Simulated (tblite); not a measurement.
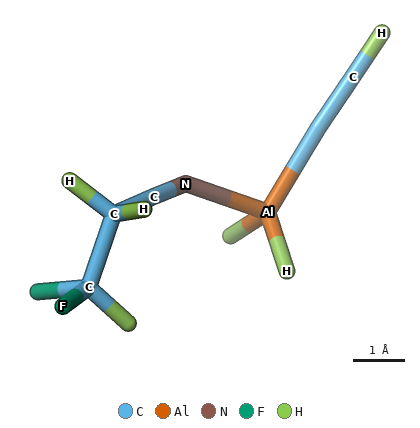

Fig. 1: The input geometry (stick view, seen at a tilt). Sticks mark near contacts. Bond lengths as drawn: Al–C 1.96 Å, Al–H 1.56 to 1.58 Å, Al–N 2.01 Å, C–C 1.21 to 1.54 Å, C–F 1.35 Å, C–H 1.06 to 1.10 Å and C–N 1.14 Å.

**Frequency calculation, with input and output: C5H6AlF2N**

The run: frequency calculation of C5H6AlF2N. Method and program: GFN2-xTB harmonic vibrations, gas phase (tblite 0.8.0).

### Input
```
{"job": {"kind": "ir", "xc": "GFN2-xTB", "basis": "xTB"}, "charge": 0, "multiplicity": 1}
C      4.422995    -0.075937    -0.664728
C      3.323096    -0.548964    -0.856678
Al     1.597890    -1.413199    -1.186146
N      0.393784     0.109672    -0.648032
C     -0.455539     0.401978     0.062005
C     -1.531960     0.741857     0.939574
C     -2.723176    -0.212170     0.744167
F     -3.382511     0.089693    -0.390013
F     -3.596328    -0.038124     1.757931
H      5.378124     0.343988    -0.499041
H      1.034134    -2.408399    -0.100087
H      1.023659    -1.646265    -2.615855
H     -1.864894     1.767942     0.748645
H     -1.191067     0.663494     1.976593
H     -2.432619    -1.273231     0.709753
```

The first line tells a small driver script what to run in tblite; the rest is the geometry in Å.

Run on 1 CPU thread, shared host.

Launched with:
```bash
OMP_NUM_THREADS=1 python <driver script> task.json out
```

### Output
```
mode    cm-1     km/mol
  1     -20.6      0.19
  2       6.3      1.66
  3      33.3      4.69
  4      52.2      3.78
  5      82.2      4.37
  6     136.3      0.24
  7     147.9      2.84
  8     182.1      9.39
  9     283.5      4.57
 10     331.3      2.83
 11     361.5     10.42
 12     367.2      2.71
 13     419.0     32.62
 14     469.6    130.86
 15     503.5      8.44
 16     535.1      9.15
 17     549.0      3.49
 18     660.8    237.20
 19     685.0     34.37
 20     700.1    441.69
 21     799.7    411.31
 22     856.3      5.36
 23     990.1     33.43
 24    1017.7     37.36
 25    1044.3    122.22
 26    1078.8    146.38
 27    1127.9     61.44
 28    1225.4      9.78
 29    1262.4     23.17
 30    1289.0    100.00
 31    1371.6     35.15
 32    1637.9    363.66
 33    1730.5    263.62
 34    2120.3     54.30
 35    2376.4    156.19
 36    2901.3     17.76
 37    2959.3      3.23
 38    2968.6      4.58
 39    3301.9     22.12
```

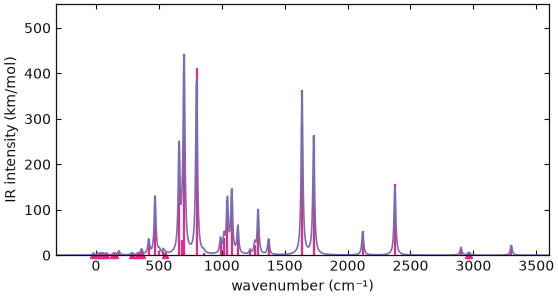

Fig. 2: Harmonic infrared spectrum, unscaled: sticks (degenerate modes added up, dark ones marked on the axis) with a Lorentzian envelope of 16 cm⁻¹ full width, scaled to the tallest stick; imaginary modes are drawn at negative wavenumbers. 39 modes from 21i to 3302 cm⁻¹, 1 imaginary beyond 8i (21i cm⁻¹): not a clean minimum; so soft a mode can be a shallow saddle, an incomplete relaxation or noise of the force constants. The strongest line is at 700 cm⁻¹ (442 km/mol).

### Summary

```csv
quantity,value
outcome,converged
total energy,−738.0476 eV
zero-point energy,55.1320 kcal/mol
wall time,0.59 s
peak memory,0.18 GiB
```

Hardware: one thread of Arm Neoverse V1. The machine was shared with other jobs.
